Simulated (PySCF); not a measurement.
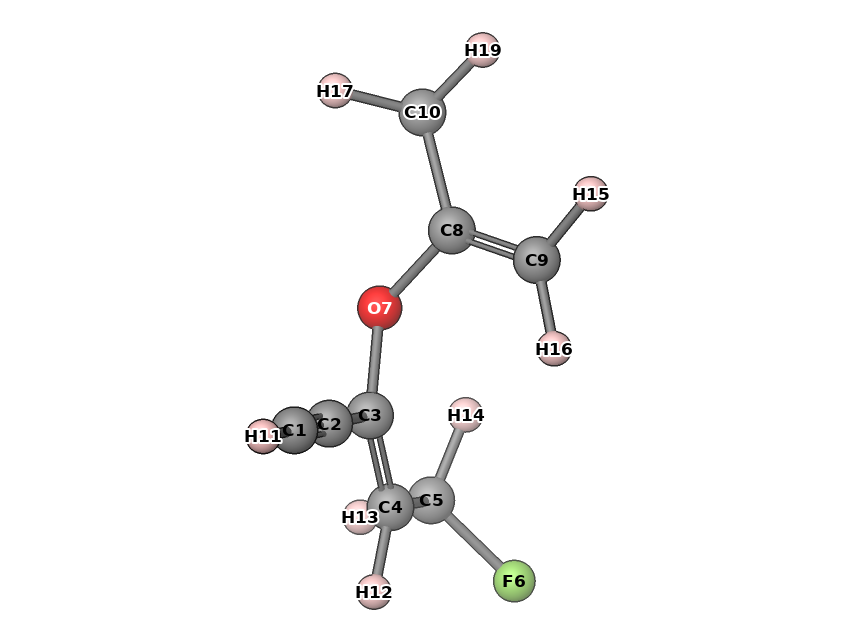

C5 lies behind C4. The molecule seen a little off the C4–C5 bond, C4 in front. Distant atoms are faded towards the background colour. The computed structure is the end point of a PBE0-D3(BJ)/def2-SVP optimisation. No frequency run is at hand to confirm it as a minimum.

What is the torsion angle C3–C4–C5–F6? The sign is positive where the front bond must turn clockwise to cover the back bond.

138°, anticlinal.

The PBE0-D3(BJ)/def2-SVP geometry optimisation behind this (19 atoms in its input) took 7.3 min (wall time) on one thread of Arm Neoverse N1, with a peak memory of 0.78 GiB. The host was shared with other jobs, which can slow a run.
